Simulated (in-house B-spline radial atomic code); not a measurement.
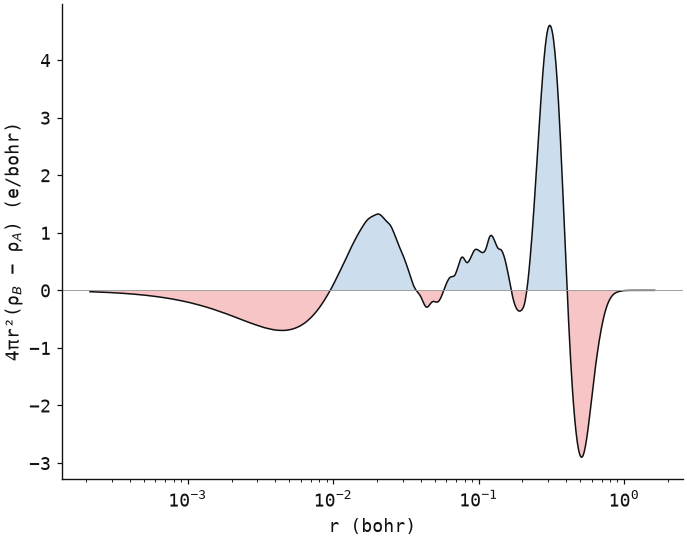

The Pu⁶³⁺ ion was computed in two configurations: [Ar] 3d10 4s1 4p2 (open shells shared over both j by 2j + 1); [Ar] 3d10 4s2 5s1. Level of theory: Dirac-Hartree-Fock, average of configuration, Fermi nucleus, basis-set limit. Computed with an in-house B-spline radial code.

The plot shows the radial density of run B less that of run A; on the logarithmic r axis, areas aren't charges.

### Assign A and B and describe the change of the density.

A is [Ar] 3d10 4s2 5s1; B is [Ar] 3d10 4s1 4p2 (open shells shared over both j by 2j + 1). B holds 0.61 electrons more than A where the difference is positive (most at r = 0.31 bohr) and 0.61 electrons fewer where it is negative (most at r = 0.51 bohr), with no net change. The energy of B less that of A is −1128 eV.

Run times: of two timed runs behind this, the shorter took 0.42 s of wall time and the longer 0.48 s, on one thread (processor not recorded).
